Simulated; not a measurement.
## SiNH$_{3}$F$_{2}$: molecular dynamics (part 1 of 3)

- system: SiNH$_{3}$F$_{2}$
- method: UKS r2SCAN-D4/def2-SVP

It belongs to a series of runs on one base structure; here: dynamics from the highest image of the converged band. Figures and captions count atoms from 1; the log counts them from 0 in places.

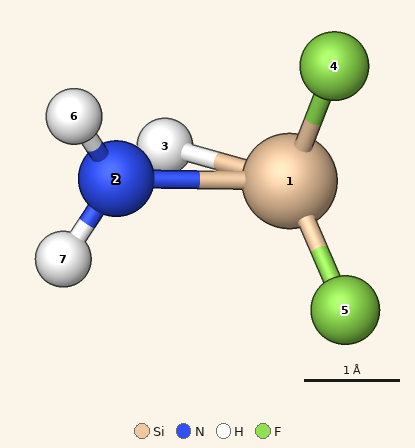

Fig. 1: The structure as given in the input (ball-and-stick view, seen at a tilt; atoms are numbered from 1 in the order of the input).

Summary

```json
{"quantity": "outcome", "value": "finished"}
{"quantity": "mean temperature over the second half", "value": "1113 K"}
{"quantity": "trajectory", "value": "200 steps, 100 fs"}
{"quantity": "ensemble", "value": "nve"}
{"quantity": "temperature in the input", "value": "300.0 K"}
{"quantity": "time step", "value": "0.5 fs"}
{"quantity": "potential energy (last step)", "value": "−14839.7780 eV"}
{"quantity": "mean-field energy (last step)", "value": "−14839.7531 eV"}
{"quantity": "largest force (length of the vector) (last step)", "value": "5.255 eV/Å"}
{"quantity": "hardware", "value": "2 threads of Intel Xeon (Sapphire Rapids), 16 GiB of memory available, shared host"}
{"quantity": "wall time", "value": "4.1 min (CPU time 7.9 min)"}
{"quantity": "peak memory", "value": "0.23 GiB"}
```

Notes

So short a trajectory is not equilibrated.

The input
```yaml
crystal:
  periodic: [false, false, false]
  atoms:
    - { symbol: Si, position_ang: [-0.99259, -0.256695, -0.058654] }
    - { symbol: "N", position_ang: [0.850697, 0.031327, -0.145935] }
    - { symbol: H, position_ang: [0.224645, -1.125013, -0.692224] }
    - { symbol: F, position_ang: [-1.125598, -0.417336, 1.560598] }
    - { symbol: F, position_ang: [-1.682447, 1.184164, -0.393889] }
    - { symbol: H, position_ang: [1.479671, 0.035642, 0.664958] }
    - { symbol: H, position_ang: [1.245622, 0.547911, -0.934852] }
magnetization:
  spin_polarized: true
basis:
  gaussian: { orbitals: def2-SVP }
hamiltonian:
  xc: r2scan
  dispersion: d4
md:
  timestep: 0.5
  n_steps: 200
  ensemble: nve
  temperature: 300.0
  initial_velocities: maxwell_boltzmann
  seed: 9112
```

Launch command:
```bash
dft run input.yaml --threads 2 --pin off --max-ram 3072MiB --backend cpu --events-out ev --progress --plain --runs-dir out
```

Output
```
Engine: dft, x86_64-unknown-linux-gnu
Functional definition: r2SCAN
  parameter k0 = 0.174
  parameter k1 = 0.065
  parameter a1 = 4.9479
  exchange = r2scan_x(k0 = k0, k1 = k1, a1 = a1)
  correlation = r2scan_c
838 factors; their error is unknown
mean field evaluation 1: about -14831.7392 eV, gradient 4.6e1 eV
mean field evaluation 2: about -14806.7902 eV, gradient 8.1e1 eV
mean field evaluation 4: about -14839.2630 eV, gradient 8.7e0 eV
mean field evaluation 8: about -14839.5920 eV, gradient 2.4e-1 eV
mean field evaluation 16: about -14839.5306 eV, gradient 1.2e-4 eV
mean field -14839.53060649 eV, -545.3426911935 hartree, gradient 1.8e-5 eV, S^2 0.000000; 0 other end points of the search recorded, 0 dependent functions left out
the calculation of the forces begins
reference -14839.53061604 eV, -545.3426915445 hartree; 21, 21 occupied and 54, 54 virtual orbitals, 838 factors
md step     0: t =     0.00 fs  T =   300.0 K  F+E_penalty+E_count = -14839.55598574 eV  E_kin = 0.193890 eV  conserved = -14839.36209574 eV  (34 SCF iters)
these checks for a lower state are left out or cut short: starts, cluster_reference, orbital_swaps, neighbouring_geometries, increment
838 factors; their error is unknown
mean field -14839.52899012 eV, -545.3426317930 hartree, gradient 2.4e-5 eV, S^2 0.000000; 0 other end points of the search recorded, 0 dependent functions left out
the calculation of the forces begins
reference -14839.52899968 eV, -545.3426321443 hartree; 21, 21 occupied and 54, 54 virtual orbitals, 838 factors
md step     1: t =     0.50 fs  T =   297.5 K  F+E_penalty+E_count = -14839.55434183 eV  E_kin = 0.192257 eV  conserved = -14839.36208522 eV  (37 SCF iters)
[... from here on the SCF iterations and repeated set-up lines of each step are left out, up to the last step ...]
md step     2: t =     1.00 fs  T =   290.2 K  F+E_penalty+E_count = -14839.54957685 eV  E_kin = 0.187536 eV  conserved = -14839.36204074 eV  (35 SCF iters)
md step     3: t =     1.50 fs  T =   279.2 K  F+E_penalty+E_count = -14839.54242118 eV  E_kin = 0.180445 eV  conserved = -14839.36197587 eV  (35 SCF iters)
md step     4: t =     2.00 fs  T =   266.2 K  F+E_penalty+E_count = -14839.53392215 eV  E_kin = 0.172014 eV  conserved = -14839.36190831 eV  (36 SCF iters)
md step     5: t =     2.50 fs  T =   252.7 K  F+E_penalty+E_count = -14839.52516426 eV  E_kin = 0.163310 eV  conserved = -14839.36185396 eV  (35 SCF iters)
md step     6: t =     3.00 fs  T =   240.1 K  F+E_penalty+E_count = -14839.51701615 eV  E_kin = 0.155194 eV  conserved = -14839.36182264 eV  (35 SCF iters)
md step     7: t =     3.50 fs  T =   229.2 K  F+E_penalty+E_count = -14839.50997633 eV  E_kin = 0.148161 eV  conserved = -14839.36181537 eV  (36 SCF iters)
md step     8: t =     4.00 fs  T =   220.2 K  F+E_penalty+E_count = -14839.50415860 eV  E_kin = 0.142334 eV  conserved = -14839.36182448 eV  (36 SCF iters)
md step     9: t =     4.50 fs  T =   212.9 K  F+E_penalty+E_count = -14839.49941722 eV  E_kin = 0.137582 eV  conserved = -14839.36183534 eV  (36 SCF iters)
md step    10: t =     5.00 fs  T =   206.9 K  F+E_penalty+E_count = -14839.49557581 eV  E_kin = 0.133744 eV  conserved = -14839.36183191 eV  (35 SCF iters)
md step    11: t =     5.50 fs  T =   202.5 K  F+E_penalty+E_count = -14839.49268207 eV  E_kin = 0.130880 eV  conserved = -14839.36180207 eV  (35 SCF iters)
md step    12: t =     6.00 fs  T =   200.3 K  F+E_penalty+E_count = -14839.49119689 eV  E_kin = 0.129454 eV  conserved = -14839.36174293 eV  (34 SCF iters)
md step    13: t =     6.50 fs  T =   201.7 K  F+E_penalty+E_count = -14839.49203907 eV  E_kin = 0.130377 eV  conserved = -14839.36166230 eV  (34 SCF iters)
md step    14: t =     7.00 fs  T =   208.7 K  F+E_penalty+E_count = -14839.49646579 eV  E_kin = 0.134891 eV  conserved = -14839.36157444 eV  (35 SCF iters)
md step    15: t =     7.50 fs  T =   223.4 K  F+E_penalty+E_count = -14839.50585500 eV  E_kin = 0.144363 eV  conserved = -14839.36149194 eV  (34 SCF iters)
md step    16: t =     8.00 fs  T =   247.7 K  F+E_penalty+E_count = -14839.52151762 eV  E_kin = 0.160101 eV  conserved = -14839.36141694 eV  (34 SCF iters)
md step    17: t =     8.50 fs  T =   283.7 K  F+E_penalty+E_count = -14839.54466808 eV  E_kin = 0.183329 eV  conserved = -14839.36133863 eV  (35 SCF iters)
md step    18: t =     9.00 fs  T =   333.2 K  F+E_penalty+E_count = -14839.57659650 eV  E_kin = 0.215358 eV  conserved = -14839.36123845 eV  (35 SCF iters)
md step    19: t =     9.50 fs  T =   399.0 K  F+E_penalty+E_count = -14839.61896615 eV  E_kin = 0.257865 eV  conserved = -14839.36110164 eV  (33 SCF iters)
md step    20: t =    10.00 fs  T =   484.5 K  F+E_penalty+E_count = -14839.67405643 eV  E_kin = 0.313123 eV  conserved = -14839.36093362 eV  (34 SCF iters)
md step    21: t =    10.50 fs  T =   594.1 K  F+E_penalty+E_count = -14839.74471532 eV  E_kin = 0.383939 eV  conserved = -14839.36077599 eV  (33 SCF iters)
md step    22: t =    11.00 fs  T =   731.9 K  F+E_penalty+E_count = -14839.83377677 eV  E_kin = 0.473049 eV  conserved = -14839.36072748 eV  (34 SCF iters)
md step    23: t =    11.50 fs  T =   900.0 K  F+E_penalty+E_count = -14839.94266181 eV  E_kin = 0.581702 eV  conserved = -14839.36096024 eV  (35 SCF iters)
md step    24: t =    12.00 fs  T =  1094.3 K  F+E_penalty+E_count = -14840.06896637 eV  E_kin = 0.707262 eV  conserved = -14839.36170396 eV  (33 SCF iters)
md step    25: t =    12.50 fs  T =  1300.1 K  F+E_penalty+E_count = -14840.20335524 eV  E_kin = 0.840227 eV  conserved = -14839.36312776 eV  (34 SCF iters)
md step    26: t =    13.00 fs  T =  1489.4 K  F+E_penalty+E_count = -14840.32761692 eV  E_kin = 0.962600 eV  conserved = -14839.36501722 eV  (34 SCF iters, 3 dispersion substeps)
md step    27: t =    13.50 fs  T =  1627.9 K  F+E_penalty+E_count = -14840.41846819 eV  E_kin = 1.052119 eV  conserved = -14839.36634950 eV  (34 SCF iters, 3 dispersion substeps)
md step    28: t =    14.00 fs  T =  1696.9 K  F+E_penalty+E_count = -14840.46224935 eV  E_kin = 1.096716 eV  conserved = -14839.36553377 eV  (34 SCF iters, 3 dispersion substeps)
md step    29: t =    14.50 fs  T =  1722.5 K  F+E_penalty+E_count = -14840.47553699 eV  E_kin = 1.113248 eV  conserved = -14839.36228903 eV  (32 SCF iters, 3 dispersion substeps)
md step    30: t =    15.00 fs  T =  1773.3 K  F+E_penalty+E_count = -14840.50566403 eV  E_kin = 1.146065 eV  conserved = -14839.35959942 eV  (33 SCF iters, 3 dispersion substeps)
md step    31: t =    15.50 fs  T =  1900.4 K  F+E_penalty+E_count = -14840.58918328 eV  E_kin = 1.228221 eV  conserved = -14839.36096251 eV  (33 SCF iters, 3 dispersion substeps)
md step    32: t =    16.00 fs  T =  2076.4 K  F+E_penalty+E_count = -14840.70715543 eV  E_kin = 1.341969 eV  conserved = -14839.36518643 eV  (33 SCF iters, 3 dispersion substeps)
md step    33: t =    16.50 fs  T =  2216.9 K  F+E_penalty+E_count = -14840.80095385 eV  E_kin = 1.432769 eV  conserved = -14839.36818448 eV  (34 SCF iters, 3 dispersion substeps)
md step    34: t =    17.00 fs  T =  2256.4 K  F+E_penalty+E_count = -14840.82661523 eV  E_kin = 1.458337 eV  conserved = -14839.36827833 eV  (33 SCF iters, 3 dispersion substeps)
md step    35: t =    17.50 fs  T =  2187.3 K  F+E_penalty+E_count = -14840.78022915 eV  E_kin = 1.413668 eV  conserved = -14839.36656072 eV  (34 SCF iters, 3 dispersion substeps)
md step    36: t =    18.00 fs  T =  2043.4 K  F+E_penalty+E_count = -14840.68517065 eV  E_kin = 1.320661 eV  conserved = -14839.36450972 eV  (34 SCF iters, 3 dispersion substeps)
md step    37: t =    18.50 fs  T =  1869.9 K  F+E_penalty+E_count = -14840.57136779 eV  E_kin = 1.208506 eV  conserved = -14839.36286172 eV  (34 SCF iters, 3 dispersion substeps)
md step    38: t =    19.00 fs  T =  1705.3 K  F+E_penalty+E_count = -14840.46385622 eV  E_kin = 1.102115 eV  conserved = -14839.36174096 eV  (34 SCF iters, 3 dispersion substeps)
md step    39: t =    19.50 fs  T =  1576.9 K  F+E_penalty+E_count = -14840.38019655 eV  E_kin = 1.019159 eV  conserved = -14839.36103725 eV  (33 SCF iters, 3 dispersion substeps)
md step    40: t =    20.00 fs  T =  1502.5 K  F+E_penalty+E_count = -14840.33167056 eV  E_kin = 0.971040 eV  conserved = -14839.36063057 eV  (34 SCF iters, 3 dispersion substeps)
md step    41: t =    20.50 fs  T =  1492.2 K  F+E_penalty+E_count = -14840.32487301 eV  E_kin = 0.964403 eV  conserved = -14839.36046975 eV  (35 SCF iters, 3 dispersion substeps)
md step    42: t =    21.00 fs  T =  1550.1 K  F+E_penalty+E_count = -14840.36238510 eV  E_kin = 1.001799 eV  conserved = -14839.36058588 eV  (34 SCF iters, 3 dispersion substeps)
md step    43: t =    21.50 fs  T =  1672.9 K  F+E_penalty+E_count = -14840.44226325 eV  E_kin = 1.081174 eV  conserved = -14839.36108969 eV  (33 SCF iters, 3 dispersion substeps)
md step    44: t =    22.00 fs  T =  1847.8 K  F+E_penalty+E_count = -14840.55639848 eV  E_kin = 1.194235 eV  conserved = -14839.36216383 eV  (33 SCF iters, 3 dispersion substeps)
md step    45: t =    22.50 fs  T =  2048.5 K  F+E_penalty+E_count = -14840.68798121 eV  E_kin = 1.323964 eV  conserved = -14839.36401744 eV  (33 SCF iters, 3 dispersion substeps)
md step    46: t =    23.00 fs  T =  2231.6 K  F+E_penalty+E_count = -14840.80899925 eV  E_kin = 1.442292 eV  conserved = -14839.36670764 eV  (32 SCF iters, 3 dispersion substeps)
md step    47: t =    23.50 fs  T =  2338.1 K  F+E_penalty+E_count = -14840.88077587 eV  E_kin = 1.511094 eV  conserved = -14839.36968181 eV  (32 SCF iters, 3 dispersion substeps)
md step    48: t =    24.00 fs  T =  2310.5 K  F+E_penalty+E_count = -14840.86440047 eV  E_kin = 1.493277 eV  conserved = -14839.37112375 eV  (32 SCF iters, 3 dispersion substeps)
md step    49: t =    24.50 fs  T =  2136.4 K  F+E_penalty+E_count = -14840.74906738 eV  E_kin = 1.380785 eV  conserved = -14839.36828220 eV  (33 SCF iters, 3 dispersion substeps)
md step    50: t =    25.00 fs  T =  1899.9 K  F+E_penalty+E_count = -14840.58891832 eV  E_kin = 1.227894 eV  conserved = -14839.36102455 eV  (32 SCF iters, 3 dispersion substeps)
md step    51: t =    25.50 fs  T =  1764.4 K  F+E_penalty+E_count = -14840.49613888 eV  E_kin = 1.140363 eV  conserved = -14839.35577586 eV  (33 SCF iters, 3 dispersion substeps)
md step    52: t =    26.00 fs  T =  1837.9 K  F+E_penalty+E_count = -14840.54678986 eV  E_kin = 1.187825 eV  conserved = -14839.35896487 eV  (34 SCF iters, 3 dispersion substeps)
md step    53: t =    26.50 fs  T =  2054.9 K  F+E_penalty+E_count = -14840.69474153 eV  E_kin = 1.328075 eV  conserved = -14839.36666679 eV  (35 SCF iters, 3 dispersion substeps)
md step    54: t =    27.00 fs  T =  2247.5 K  F+E_penalty+E_count = -14840.82365719 eV  E_kin = 1.452556 eV  conserved = -14839.37110082 eV  (35 SCF iters, 3 dispersion substeps)
md step    55: t =    27.50 fs  T =  2299.6 K  F+E_penalty+E_count = -14840.85680018 eV  E_kin = 1.486216 eV  conserved = -14839.37058385 eV  (34 SCF iters, 3 dispersion substeps)
md step    56: t =    28.00 fs  T =  2200.7 K  F+E_penalty+E_count = -14840.78997783 eV  E_kin = 1.422308 eV  conserved = -14839.36767021 eV  (35 SCF iters, 3 dispersion substeps)
md step    57: t =    28.50 fs  T =  2004.0 K  F+E_penalty+E_count = -14840.65982742 eV  E_kin = 1.295180 eV  conserved = -14839.36464779 eV  (35 SCF iters, 3 dispersion substeps)
md step    58: t =    29.00 fs  T =  1774.9 K  F+E_penalty+E_count = -14840.50950956 eV  E_kin = 1.147109 eV  conserved = -14839.36240014 eV  (35 SCF iters, 3 dispersion substeps)
md step    59: t =    29.50 fs  T =  1566.1 K  F+E_penalty+E_count = -14840.37316726 eV  E_kin = 1.012190 eV  conserved = -14839.36097774 eV  (32 SCF iters, 3 dispersion substeps)
md step    60: t =    30.00 fs  T =  1412.9 K  F+E_penalty+E_count = -14840.27336275 eV  E_kin = 0.913177 eV  conserved = -14839.36018599 eV  (35 SCF iters, 3 dispersion substeps)
md step    61: t =    30.50 fs  T =  1335.6 K  F+E_penalty+E_count = -14840.22305335 eV  E_kin = 0.863188 eV  conserved = -14839.35986528 eV  (36 SCF iters, 3 dispersion substeps)
md step    62: t =    31.00 fs  T =  1342.4 K  F+E_penalty+E_count = -14840.22756875 eV  E_kin = 0.867578 eV  conserved = -14839.35999058 eV  (35 SCF iters, 3 dispersion substeps)
md step    63: t =    31.50 fs  T =  1430.0 K  F+E_penalty+E_count = -14840.28489189 eV  E_kin = 0.924211 eV  conserved = -14839.36068086 eV  (34 SCF iters, 3 dispersion substeps)
md step    64: t =    32.00 fs  T =  1581.1 K  F+E_penalty+E_count = -14840.38399615 eV  E_kin = 1.021833 eV  conserved = -14839.36216336 eV  (35 SCF iters, 3 dispersion substeps)
md step    65: t =    32.50 fs  T =  1759.6 K  F+E_penalty+E_count = -14840.50189088 eV  E_kin = 1.137241 eV  conserved = -14839.36465036 eV  (35 SCF iters, 3 dispersion substeps)
md step    66: t =    33.00 fs  T =  1908.8 K  F+E_penalty+E_count = -14840.60161046 eV  E_kin = 1.233649 eV  conserved = -14839.36796100 eV  (34 SCF iters, 3 dispersion substeps)
md step    67: t =    33.50 fs  T =  1959.3 K  F+E_penalty+E_count = -14840.63708349 eV  E_kin = 1.266278 eV  conserved = -14839.37080529 eV  (34 SCF iters, 3 dispersion substeps)
md step    68: t =    34.00 fs  T =  1863.5 K  F+E_penalty+E_count = -14840.57474274 eV  E_kin = 1.204363 eV  conserved = -14839.37037980 eV  (34 SCF iters, 3 dispersion substeps)
md step    69: t =    34.50 fs  T =  1654.4 K  F+E_penalty+E_count = -14840.43386641 eV  E_kin = 1.069257 eV  conserved = -14839.36460952 eV  (33 SCF iters, 3 dispersion substeps)
md step    70: t =    35.00 fs  T =  1471.6 K  F+E_penalty+E_count = -14840.30860267 eV  E_kin = 0.951123 eV  conserved = -14839.35747955 eV  (34 SCF iters, 3 dispersion substeps)
md step    71: t =    35.50 fs  T =  1464.1 K  F+E_penalty+E_count = -14840.30367030 eV  E_kin = 0.946274 eV  conserved = -14839.35739640 eV  (33 SCF iters, 3 dispersion substeps)
md step    72: t =    36.00 fs  T =  1632.8 K  F+E_penalty+E_count = -14840.41974506 eV  E_kin = 1.055299 eV  conserved = -14839.36444624 eV  (33 SCF iters, 3 dispersion substeps)
md step    73: t =    36.50 fs  T =  1829.4 K  F+E_penalty+E_count = -14840.55255543 eV  E_kin = 1.182341 eV  conserved = -14839.37021421 eV  (34 SCF iters, 3 dispersion substeps)
md step    74: t =    37.00 fs  T =  1913.9 K  F+E_penalty+E_count = -14840.60758337 eV  E_kin = 1.236928 eV  conserved = -14839.37065492 eV  (33 SCF iters, 3 dispersion substeps)
md step    75: t =    37.50 fs  T =  1852.1 K  F+E_penalty+E_count = -14840.56498270 eV  E_kin = 1.197039 eV  conserved = -14839.36794390 eV  (33 SCF iters, 3 dispersion substeps)
md step    76: t =    38.00 fs  T =  1688.5 K  F+E_penalty+E_count = -14840.45620814 eV  E_kin = 1.091273 eV  conserved = -14839.36493483 eV  (33 SCF iters, 3 dispersion substeps)
md step    77: t =    38.50 fs  T =  1485.6 K  F+E_penalty+E_count = -14840.32294147 eV  E_kin = 0.960160 eV  conserved = -14839.36278121 eV  (34 SCF iters, 3 dispersion substeps)
md step    78: t =    39.00 fs  T =  1293.4 K  F+E_penalty+E_count = -14840.19735806 eV  E_kin = 0.835898 eV  conserved = -14839.36146053 eV  (33 SCF iters, 3 dispersion substeps)
md step    79: t =    39.50 fs  T =  1144.3 K  F+E_penalty+E_count = -14840.10020269 eV  E_kin = 0.739548 eV  conserved = -14839.36065478 eV  (34 SCF iters, 3 dispersion substeps)
md step    80: t =    40.00 fs  T =  1058.7 K  F+E_penalty+E_count = -14840.04441613 eV  E_kin = 0.684234 eV  conserved = -14839.36018248 eV  (34 SCF iters, 3 dispersion substeps)
md step    81: t =    40.50 fs  T =  1048.1 K  F+E_penalty+E_count = -14840.03746860 eV  E_kin = 0.677393 eV  conserved = -14839.36007558 eV  (34 SCF iters, 3 dispersion substeps)
md step    82: t =    41.00 fs  T =  1114.5 K  F+E_penalty+E_count = -14840.08080105 eV  E_kin = 0.720275 eV  conserved = -14839.36052590 eV  (33 SCF iters, 3 dispersion substeps)
md step    83: t =    41.50 fs  T =  1245.9 K  F+E_penalty+E_count = -14840.16703742 eV  E_kin = 0.805236 eV  conserved = -14839.36180124 eV  (35 SCF iters, 3 dispersion substeps)
md step    84: t =    42.00 fs  T =  1411.5 K  F+E_penalty+E_count = -14840.27636391 eV  E_kin = 0.912266 eV  conserved = -14839.36409787 eV  (34 SCF iters, 3 dispersion substeps)
md step    85: t =    42.50 fs  T =  1558.8 K  F+E_penalty+E_count = -14840.37464373 eV  E_kin = 1.007456 eV  conserved = -14839.36718784 eV  (35 SCF iters, 3 dispersion substeps)
md step    86: t =    43.00 fs  T =  1623.1 K  F+E_penalty+E_count = -14840.41881514 eV  E_kin = 1.049021 eV  conserved = -14839.36979414 eV  (34 SCF iters, 3 dispersion substeps)
md step    87: t =    43.50 fs  T =  1560.7 K  F+E_penalty+E_count = -14840.37802921 eV  E_kin = 1.008686 eV  conserved = -14839.36934335 eV  (34 SCF iters, 3 dispersion substeps)
md step    88: t =    44.00 fs  T =  1402.5 K  F+E_penalty+E_count = -14840.27055468 eV  E_kin = 0.906425 eV  conserved = -14839.36412981 eV  (35 SCF iters, 3 dispersion substeps)
md step    89: t =    44.50 fs  T =  1274.4 K  F+E_penalty+E_count = -14840.18151918 eV  E_kin = 0.823676 eV  conserved = -14839.35784343 eV  (33 SCF iters, 3 dispersion substeps)
md step    90: t =    45.00 fs  T =  1309.5 K  F+E_penalty+E_count = -14840.20407152 eV  E_kin = 0.846339 eV  conserved = -14839.35773275 eV  (33 SCF iters, 3 dispersion substeps)
md step    91: t =    45.50 fs  T =  1510.5 K  F+E_penalty+E_count = -14840.34006541 eV  E_kin = 0.976245 eV  conserved = -14839.36382002 eV  (34 SCF iters, 3 dispersion substeps)
md step    92: t =    46.00 fs  T =  1749.4 K  F+E_penalty+E_count = -14840.49963839 eV  E_kin = 1.130666 eV  conserved = -14839.36897241 eV  (34 SCF iters, 3 dispersion substeps)
md step    93: t =    46.50 fs  T =  1901.5 K  F+E_penalty+E_count = -14840.59867538 eV  E_kin = 1.228951 eV  conserved = -14839.36972462 eV  (33 SCF iters, 3 dispersion substeps)
md step    94: t =    47.00 fs  T =  1928.6 K  F+E_penalty+E_count = -14840.61436879 eV  E_kin = 1.246466 eV  conserved = -14839.36790286 eV  (34 SCF iters, 3 dispersion substeps)
md step    95: t =    47.50 fs  T =  1856.7 K  F+E_penalty+E_count = -14840.56586135 eV  E_kin = 1.200010 eV  conserved = -14839.36585178 eV  (33 SCF iters, 3 dispersion substeps)
md step    96: t =    48.00 fs  T =  1727.4 K  F+E_penalty+E_count = -14840.48078460 eV  E_kin = 1.116426 eV  conserved = -14839.36435860 eV  (33 SCF iters, 3 dispersion substeps)
md step    97: t =    48.50 fs  T =  1575.2 K  F+E_penalty+E_count = -14840.38129869 eV  E_kin = 1.018032 eV  conserved = -14839.36326652 eV  (32 SCF iters, 3 dispersion substeps)
md step    98: t =    49.00 fs  T =  1426.8 K  F+E_penalty+E_count = -14840.28448844 eV  E_kin = 0.922154 eV  conserved = -14839.36233454 eV  (34 SCF iters, 3 dispersion substeps)
md step    99: t =    49.50 fs  T =  1305.2 K  F+E_penalty+E_count = -14840.20510145 eV  E_kin = 0.843555 eV  conserved = -14839.36154625 eV  (34 SCF iters, 3 dispersion substeps)
md step   100: t =    50.00 fs  T =  1229.2 K  F+E_penalty+E_count = -14840.15552273 eV  E_kin = 0.794460 eV  conserved = -14839.36106313 eV  (34 SCF iters, 3 dispersion substeps)
```
